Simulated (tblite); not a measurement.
# One shape, several levels: triplet C3H4N2

Aim: a comparison of 3 runs (GFN1-xTB, GFN2-xTB, IPEA1-xTB) of triplet C3H4N2. 

The calculation is run with tblite 0.8.0.

16 further runs of the same task are left out: 16 set aside as unsound or not needed.

### 1 The system as given

C3H4N2: 9 atoms, total charge 0, spin state triplet. As SMILES of the parent species, `C/N=C\C#N`. The coordinates come from a GFN2-xTB relaxation. That shape belongs to the parent species and isn't relaxed for this state.

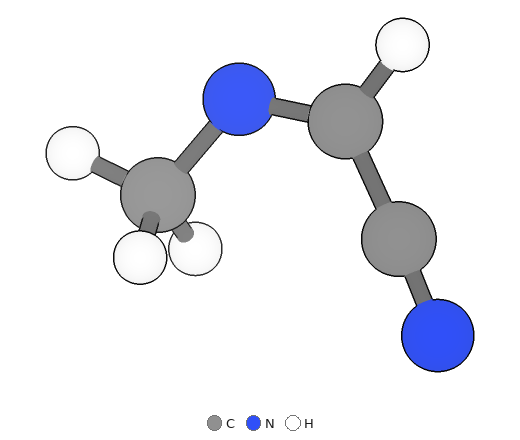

The structure, seen from a chosen angle (carbon grey, nitrogen blue, hydrogen white).

### 2 Energy and gradient at GFN1-xTB (run 1)

The input, run.py:

```python
import json
import numpy as np
from ase import Atom, Atoms
from tblite.ase import TBLite
from ase.units import Debye

mol = Atoms([
    Atom("C", (-0.459760, -1.008260, -0.606770)),
    Atom("N", (-0.006300, -0.722630, 0.721820)),
    Atom("C", (0.412260, 0.423410, 1.044020)),
    Atom("C", (0.499160, 1.558470, 0.185070)),
    Atom("N", (0.555510, 2.441110, -0.545110)),
    Atom("H", (-1.305280, -0.374120, -0.886930)),
    Atom("H", (0.330150, -0.842020, -1.344280)),
    Atom("H", (-0.766540, -2.052880, -0.635010)),
    Atom("H", (0.740810, 0.576930, 2.067190)),
])
start = mol.get_positions()

mol.calc = TBLite(
    method="GFN1-xTB",
    multiplicity=3,
    accuracy=0.1,
    spin_polarization=1.0,
)
print(f"Energy: {mol.get_potential_energy():.6f} eV")
print(f"Dipole: {np.linalg.norm(mol.get_dipole_moment()) / Debye:.4f} D")
for a, q in zip(mol, mol.get_charges()):
    print(f"{a.symbol}{a.index + 1} {q:+.4f}")
print("Forces (eV/angstrom):")
for a, F in zip(mol, mol.get_forces()):
    print(f"{a.symbol:<2} {F[0]:11.6f} {F[1]:11.6f} {F[2]:11.6f}")
json.dump(dict(energy=mol.get_potential_energy(), forces=mol.get_forces().tolist(), dipole=mol.get_dipole_moment().tolist(), charges=mol.get_charges().tolist(),
               symbols=mol.get_chemical_symbols(), start=start.tolist(), final=mol.positions.tolist()), open("results.json", "w"))
```

Started as:

```
$ python run.py
```

Log:

```text
------------------------------------------------------------
  cycle        total energy    energy error   density error
------------------------------------------------------------
      1     -14.50782015772  -1.4748078E+01   4.8841415E-01
      2     -14.62808287311  -1.2026272E-01   3.2517495E-01
      3     -14.64923564645  -2.1152773E-02   2.0234639E-01
      4     -14.65998770134  -1.0752055E-02   8.7077137E-02
      5     -14.69094571924  -3.0958018E-02   3.1964321E-02
      6     -14.69357286063  -2.6271414E-03   1.3739977E-02
      7     -14.69372800656  -1.5514593E-04   3.6123457E-03
      8     -14.69376742821  -3.9421644E-05   1.5023712E-03
      9     -14.69377270371  -5.2755071E-06   8.4948887E-04
     10     -14.69377349425  -7.9053292E-07   4.3412415E-04
     11     -14.69377392550  -4.3125199E-07   8.1816115E-05
     12     -14.69377393630  -1.0805007E-08   3.4352084E-05
     13     -14.69377393742  -1.1201511E-09   8.5685544E-06
     14     -14.69377393770  -2.7654856E-10   2.0055730E-06
     15     -14.69377393771  -6.1248784E-12   5.9534652E-07
------------------------------------------------------------

 total:                                   0.018 sec
Energy: -399.837955 eV
Dipole: 3.5133 D
C1 +0.0770
N2 -0.2080
C3 +0.0414
C4 +0.1835
N5 -0.3200
H6 +0.0546
H7 +0.0547
H8 +0.0530
H9 +0.0639
Forces (eV/angstrom):
C    -0.226823   -0.894776    0.101323
N    -1.489198   -2.542457   -2.704669
C     1.850536    4.931213    1.557441
C    -0.349644   -3.216375    2.056280
N     0.135999    1.690657   -1.265568
H    -0.128424    0.022027    0.262589
H     0.230266   -0.080904    0.161350
H    -0.090190   -0.098177   -0.222617
H     0.067479    0.188792    0.053871
```

Wall time 0.47 s (1 thread of Intel Xeon at 2.50GHz (Skylake/Cascade Lake), shared host).

### 3 Energy and gradient at GFN2-xTB (run 2)

The input, job.py:

```python
# GFN2-xTB energy and gradient
import json
import numpy as np
from tblite.interface import Calculator
from tblite.interface import symbols_to_numbers

geometry = """
C     -0.459760    -1.008260    -0.606770
N     -0.006300    -0.722630     0.721820
C      0.412260     0.423410     1.044020
C      0.499160     1.558470     0.185070
N      0.555510     2.441110    -0.545110
H     -1.305280    -0.374120    -0.886930
H      0.330150    -0.842020    -1.344280
H     -0.766540    -2.052880    -0.635010
H      0.740810     0.576930     2.067190
"""
lines = [l.split() for l in geometry.strip().splitlines()]
symbols = [l[0] for l in lines]
numbers = np.array(symbols_to_numbers(symbols))
positions = np.array([l[1:4] for l in lines], float) / 0.52917721

tb = Calculator("GFN2-xTB", numbers, positions, charge=0, uhf=2)
tb.set("accuracy", 0.1)
tb.add("spin-polarization", 1.0)
result = tb.singlepoint()

print(f"total energy: {result.get('energy') * 627.5095:.8f} kcal/mol")
eps = np.atleast_2d(result.get("orbital-energies")) * 27.211386
occ = np.atleast_2d(result.get("orbital-occupations"))
filled = occ.sum(axis=0) if eps.shape[0] == 1 else occ[0]
homo = np.nonzero(filled > 0.5)[0].max()
print("  MO   occupation   energy/eV")
for i in range(max(0, homo - 4), min(eps.shape[1], homo + 5)):
    print(f"{i + 1:4d} {filled[i]:10.4f} {eps[0, i]:12.4f}")
mu = result.get("dipole") * 2.541746
print(f"|mu|: {np.linalg.norm(mu):.4f} D, components " + " ".join(f"{c:.4f}" for c in mu))
q = result.get("charges")
g = result.get("gradient")
print("atom     charge      dE/dx        dE/dy        dE/dz   (Eh/bohr)")
for i, s in enumerate(symbols):
    print(f"{s:<2}{i + 1:<3} {q[i]:9.4f} {g[i, 0]:12.7f} {g[i, 1]:12.7f} {g[i, 2]:12.7f}")
print(f"gradient norm {np.linalg.norm(g):.6f} Eh/bohr")
out = {k: np.asarray(result.get(k)).tolist() for k in ("energy", "gradient", "charges", "dipole", "orbital-energies", "orbital-occupations")}
out.update(symbols=symbols, positions=(positions * 0.529177210903).tolist())
json.dump(out, open("results.json", "w"))
```

Started as:

```
$ python job.py
```

Log:

```text
------------------------------------------------------------
  cycle        total energy    energy error   density error
------------------------------------------------------------
      1     -14.00532926840  -1.4257467E+01   1.7451264E-01
      2     -13.98184136174   2.3487907E-02   1.1740262E-01
      3     -14.03334191693  -5.1500555E-02   9.7550234E-02
      4     -14.12331426430  -8.9972347E-02   3.8267161E-02
      5     -14.13301153957  -9.6972753E-03   1.4287621E-02
      6     -14.13446393142  -1.4523918E-03   7.4114569E-03
[... 7 lines of this table left out ...]
     14     -14.13479887390  -9.7692521E-11   3.3925642E-06
     15     -14.13479887395  -4.5242032E-11   1.3856800E-06
------------------------------------------------------------

 total:                                   0.015 sec
total energy: -8869.72057399 kcal/mol
  MO   occupation   energy/eV
  10     1.0000     -13.0231
  11     1.0000     -12.6563
  12     1.0000     -12.4150
  13     1.0000     -11.5075
  14     1.0000      -8.1738
  15     0.0000      -5.8188
  16     0.0000      -3.9561
  17     0.0000       1.4611
  18     0.0000       3.1402
|mu|: 2.7825 D, components -0.6076 -2.6495 0.5948
atom     charge      dE/dx        dE/dy        dE/dz   (Eh/bohr)
C 1     -0.0345   -0.0005338    0.0098356   -0.0118406
N 2     -0.1177    0.0265407    0.0441922    0.0491900
C 3      0.0002   -0.0288939   -0.0870163   -0.0138286
C 4      0.0930    0.0053758    0.0638932   -0.0465551
N 5     -0.2170   -0.0023584   -0.0297994    0.0224397
H 6      0.0640    0.0028123    0.0001758   -0.0029749
H 7      0.0641   -0.0033799    0.0019518   -0.0012181
H 8      0.0745    0.0007518    0.0005774    0.0021033
H 9      0.0735   -0.0003147   -0.0038103    0.0026843
gradient norm 0.147134 Eh/bohr
```

It took 0.35 s on 1 thread of Intel Xeon at 2.50GHz (Skylake/Cascade Lake), shared host.

### 4 Energy and gradient at IPEA1-xTB (run 3)

The input, job.py:

```python
import json
import numpy as np
from tblite.interface import Calculator

symbols = ["C", "N", "C", "C", "N", "H", "H", "H", "H"]
numbers = np.array([6, 7, 6, 6, 7, 1, 1, 1, 1])
positions = np.array([
    [-0.459760, -1.008260, -0.606770],
    [-0.006300, -0.722630, 0.721820],
    [0.412260, 0.423410, 1.044020],
    [0.499160, 1.558470, 0.185070],
    [0.555510, 2.441110, -0.545110],
    [-1.305280, -0.374120, -0.886930],
    [0.330150, -0.842020, -1.344280],
    [-0.766540, -2.052880, -0.635010],
    [0.740810, 0.576930, 2.067190],
]) / 0.5291772  # angstrom to bohr

tb = Calculator("IPEA1-xTB", numbers, positions, charge=0, uhf=2)
tb.set("accuracy", 0.1)
tb.add("spin-polarization", 1.0)
sp = tb.singlepoint()

print(f"Total energy: {sp.get('energy') * 2625.4996:.8f} kJ/mol")
eps = np.atleast_2d(sp.get("orbital-energies")) * 27.211386
occ = np.atleast_2d(sp.get("orbital-occupations"))
filled = occ.sum(axis=0) if eps.shape[0] == 1 else occ[0]
homo = np.nonzero(filled > 0.5)[0].max()
print(f"HOMO {eps[0, homo]:.4f} eV")
if homo + 1 < eps.shape[1]:
    print(f"LUMO {eps[0, homo + 1]:.4f} eV, gap {eps[0, homo + 1] - eps[0, homo]:.4f} eV")
mu = sp.get("dipole") * 2.541746
print(f"|mu|: {np.linalg.norm(mu):.4f} D, components " + " ".join(f"{c:.4f}" for c in mu))
q = sp.get("charges")
g = sp.get("gradient")
print("atom     charge      dE/dx        dE/dy        dE/dz   (Eh/bohr)")
for i, s in enumerate(symbols):
    print(f"{s:<2}{i + 1:<3} {q[i]:9.4f} {g[i, 0]:12.7f} {g[i, 1]:12.7f} {g[i, 2]:12.7f}")
print(f"gradient norm {np.linalg.norm(g):.6f} Eh/bohr")
out = {k: np.asarray(sp.get(k)).tolist() for k in ("energy", "gradient", "charges", "dipole", "orbital-energies", "orbital-occupations")}
out.update(symbols=symbols, positions=(positions * 0.529177210903).tolist())
json.dump(out, open("results.json", "w"))
```

Started as:

```
$ python job.py
```

Log:

```text
------------------------------------------------------------
  cycle        total energy    energy error   density error
------------------------------------------------------------
      1     -16.38266255775  -1.6717540E+01   4.3371063E-01
      2     -16.29763055367   8.5032004E-02   3.7607200E-01
      3     -16.68429757139  -3.8666702E-01   2.2147395E-01
      4     -16.76934570360  -8.5048132E-02   1.1707738E-01
      5     -16.86793754453  -9.8591841E-02   2.2946328E-02
      6     -16.86989671540  -1.9591709E-03   1.0702482E-02
      7     -16.87030442911  -4.0771371E-04   5.6819983E-03
      8     -16.87033388461  -2.9455497E-05   2.6942883E-03
      9     -16.87036471636  -3.0831751E-05   8.2680906E-04
     10     -16.87036790943  -3.1930707E-06   3.8429472E-04
     11     -16.87036830817  -3.9874358E-07   7.1813381E-05
     12     -16.87036831900  -1.0828046E-08   4.0806335E-05
     13     -16.87036831914  -1.4250290E-10   1.3117800E-05
     14     -16.87036832029  -1.1509265E-09   2.6856838E-06
     15     -16.87036832034  -4.9908522E-11   9.0710649E-07
------------------------------------------------------------

 total:                                   0.018 sec
Total energy: -44293.14527692 kJ/mol
HOMO -8.1150 eV
LUMO -6.4180 eV, gap 1.6970 eV
|mu|: 3.7023 D, components -0.7860 -3.5141 0.8606
atom     charge      dE/dx        dE/dy        dE/dz   (Eh/bohr)
C 1      0.0249    0.0018507    0.0212371   -0.0150517
N 2     -0.1750    0.0339808    0.0447616    0.0754158
C 3      0.0373   -0.0399644   -0.1087486   -0.0314211
C 4      0.1068    0.0075631    0.0740133   -0.0487344
N 5     -0.2761   -0.0023799   -0.0293237    0.0216872
H 6      0.0632    0.0030310    0.0000985   -0.0064184
H 7      0.0632   -0.0052245    0.0024736   -0.0040875
H 8      0.0673    0.0025695    0.0022026    0.0069569
H 9      0.0882   -0.0014265   -0.0067144    0.0016532
gradient norm 0.182740 Eh/bohr
```

Wall time 0.37 s (1 thread of Intel Xeon at 2.50GHz (Skylake/Cascade Lake), shared host).

### 5 All runs side by side

```tsv
run	level	energy (Eh)	dipole moment (D)	largest force (eV/Å)	wall time
1	GFN1-xTB	-14.693774	3.51	5.492	0.47 s
2	GFN2-xTB	-14.134799	2.78	4.768	0.35 s
3	IPEA1-xTB	-16.870368	3.70	6.173	0.37 s
```

### 6 What came out

```
                                    quantity         value
                         run 3: total energy  -16.87037 Eh
                        run 3: dipole moment        3.70 D
run 3: HOMO energy (as the program lists it)      -8.11 eV
run 3: LUMO energy (as the program lists it)      -6.42 eV
             run 3: largest force on an atom    6.173 eV/Å
```

**Reading.** The dipole moment (its size) runs from 2.78 D (GFN2-xTB) to 3.70 D (IPEA1-xTB). Force-field and semi-empirical energies have zeros of their own, so their totals don't compare. All runs together took 1.2 s, the longest 0.47 s.
